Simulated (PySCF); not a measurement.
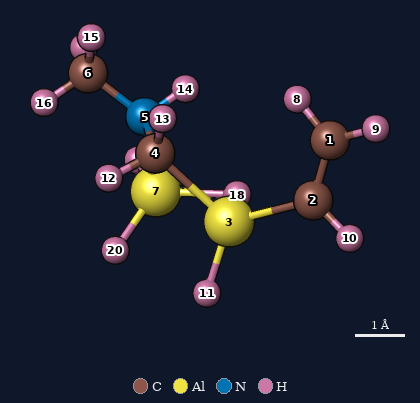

Figure 1. The structure as given in the input (ball-and-stick view, seen at a tilt; atoms are numbered from 1 in the order of the input). Sticks mark near contacts. Bond lengths as drawn: Al–C 1.99 to 2.08 Å, Al–H 1.55 to 1.70 Å, Al–N 1.99 Å, C–C 1.34 Å, C–H 1.08 to 1.10 Å, C–N 1.46 to 1.48 Å and H–N 1.02 Å.

**C4H13Al2N: NMR shielding calculation**

The run: NMR shielding calculation of C4H13Al2N. Method and program: GIAO LDA/pcSseg-1 NMR shielding, non-relativistic, IEF-PCM benzene (PySCF 2.14.0).

The geometry comes from this level: GFN2-xTB. Figures and captions count atoms from 1; the log counts them from 0 in places.

## Log
```
coarse grid: 16720 points
cycle   1  E = -695.5586984337  dE =  2.037e-01  |g| = 6.369e-01  |ddm| = 3.926e+00
cycle   2  E = -695.3993584731  dE =  1.593e-01  |g| = 9.795e-01  |ddm| = 1.690e+00
cycle   3  E = -695.6681009871  dE = -2.687e-01  |g| = 1.234e-01  |ddm| = 1.214e+00
cycle   4  E = -695.6712027779  dE = -3.102e-03  |g| = 7.277e-02  |ddm| = 1.720e-01
cycle   5  E = -695.6725062451  dE = -1.303e-03  |g| = 1.996e-02  |ddm| = 6.695e-02
cycle   6  E = -695.6726053384  dE = -9.909e-05  |g| = 8.648e-03  |ddm| = 2.240e-02
cycle   7  E = -695.6726211184  dE = -1.578e-05  |g| = 1.569e-03  |ddm| = 6.929e-03
cycle   8  E = -695.6726217069  dE = -5.885e-07  |g| = 4.192e-04  |ddm| = 2.088e-03
final grid: 149440 points
cycle   9  E = -695.7249514613  dE = -4.218e-05  |g| = 5.275e-03  |ddm| = 2.655e-02
cycle  10  E = -695.7249418405  dE =  9.621e-06  |g| = 8.011e-03  |ddm| = 1.239e-02
cycle  11  E = -695.7249586339  dE = -1.679e-05  |g| = 8.149e-04  |ddm| = 7.953e-03
cycle  12  E = -695.7249587829  dE = -1.489e-07  |g| = 3.438e-04  |ddm| = 1.151e-03
cycle  13  E = -695.7249588076  dE = -2.475e-08  |g| = 1.148e-04  |ddm| = 3.076e-04
cycle  14  E = -695.7249588104  dE = -2.817e-09  |g| = 4.583e-05  |ddm| = 1.110e-04
cycle  15  E = -695.7249588110  dE = -5.537e-10  |g| = 9.605e-06  |ddm| = 4.678e-05
```

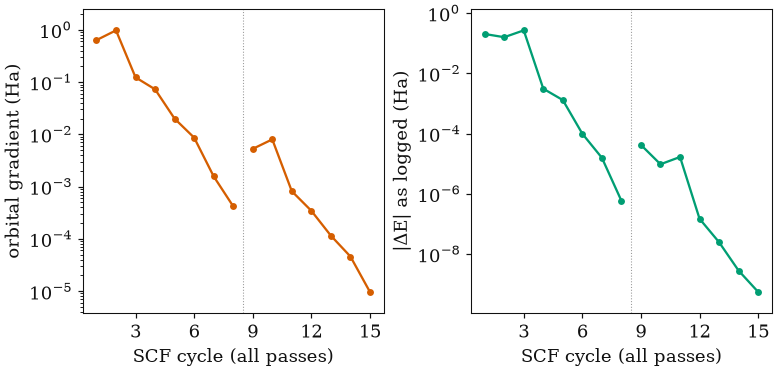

Figure 2. Convergence of the self-consistent field: orbital gradient and size of the energy change against the SCF cycle. The dotted line marks the change from a coarse to the final integration grid. The first 8 cycles use a coarse grid, the final grid takes over at cycle 9, and the field converges after 15 cycles in all.

```
converged SCF energy = -695.7249588110

GIAO shielding tensors (ppm)
atom      isotropic    diamagn.    paramagn.     s11        s22        s33       span
  0 C       29.020     255.935    -226.915    -95.733     26.866    155.926    251.659
  1 C       21.356     257.001    -235.645   -100.074    -11.023    175.165    275.239
  2 Al     375.791     798.708    -422.917    332.165    386.339    408.868     76.703
  3 C      137.700     254.445    -116.745    104.648    120.078    188.373     83.725
  4 N      205.867     322.026    -116.159    179.972    202.779    234.849     54.877
  5 C      138.900     244.974    -106.074    110.120    120.295    186.286     76.165
  6 Al     379.621     797.535    -417.915    321.991    380.011    436.859    114.868
  7 H       24.693      34.996     -10.303     21.923     23.586     28.570      6.646
  8 H       24.215      27.131      -2.916     21.861     23.787     26.997      5.135
  9 H       24.070      27.679      -3.609     21.287     24.829     26.093      4.806
 10 H       25.806      29.864      -4.058     22.104     25.214     30.100      7.996
 11 H       28.653      33.420      -4.767     26.307     27.170     32.482      6.175
 12 H       28.379      33.871      -5.492     25.142     26.339     33.655      8.512
 13 H       28.678      35.267      -6.589     21.493     27.690     36.851     15.359
 14 H       28.571      28.454       0.117     24.833     26.418     34.461      9.628
 15 H       28.733      28.430       0.304     25.201     26.914     34.084      8.883
 16 H       28.167      27.412       0.756     23.504     25.629     35.368     11.864
 17 H       26.367      30.328      -3.961     23.532     26.719     28.850      5.319
 18 H       26.524      29.635      -3.111     22.988     24.760     31.824      8.836
 19 H       26.068      30.089      -4.021     23.454     25.450     29.302      5.849
```

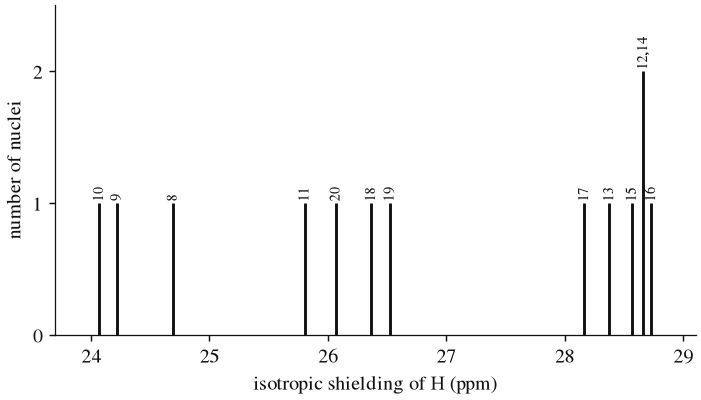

Figure 3. Isotropic shieldings of the hydrogen nuclei in this fixed geometry, labelled by atom number; shielding grows to the right, so chemical shift grows to the left. The least shielded is H10 (24.1 ppm), the most shielded H16 (28.7 ppm).

The run was set up as follows.

## The input
```
{"job": {"xc": "LDA", "basis": "pcSseg-1", "solvent": "benzene", "kind": "nmr", "pop": false}, "charge": 0, "multiplicity": 1}
C      3.198162     0.124245    -0.916505
C      2.693836    -1.098134    -0.726041
Al     0.845388    -1.444666    -0.087376
C     -0.063426     0.153395     0.876933
N     -1.105964     0.732028     0.000107
C     -1.927678     1.751492     0.644775
Al    -1.794410    -0.986475    -0.739739
H      2.611045     1.012947    -0.719447
H      4.204929     0.314586    -1.270169
H      3.371438    -1.926712    -0.955981
H      0.375634    -2.861074     0.343494
H     -0.575785    -0.189516     1.789564
H      0.611620     0.958117     1.217571
H     -0.619555     1.166941    -0.787610
H     -1.323495     2.581196     1.025749
H     -2.461463     1.295451     1.478223
H     -2.662819     2.134798    -0.063342
H     -0.371056    -1.207302    -1.644504
H     -3.020863    -0.517013    -1.579730
H     -1.990686    -1.983626     0.442060
```

The first line tells a small driver script what to run in PySCF; the rest is the geometry in Å.

Launched with:
```bash
OMP_NUM_THREADS=1 python <driver script> task.json out
```

## Summary

```json
{"quantity": "outcome", "value": "converged"}
{"quantity": "total energy", "value": "−695.724959 hartree"}
{"quantity": "HOMO", "value": "−6.15 eV"}
{"quantity": "LUMO", "value": "−1.74 eV"}
{"quantity": "dipole moment", "value": "5.06 D"}
{"quantity": "isotropic shielding, C", "value": "21.4 to 138.9 ppm"}
{"quantity": "isotropic shielding, Al", "value": "375.8 to 379.6 ppm"}
{"quantity": "isotropic shielding, N", "value": "205.9 ppm"}
{"quantity": "isotropic shielding, H", "value": "24.1 to 28.7 ppm"}
{"quantity": "hardware", "value": "1 CPU thread, shared host"}
{"quantity": "wall time", "value": "17 s"}
{"quantity": "peak memory", "value": "0.93 GiB"}
```

Hardware: one thread of Arm Neoverse V1. The machine was shared with other jobs.
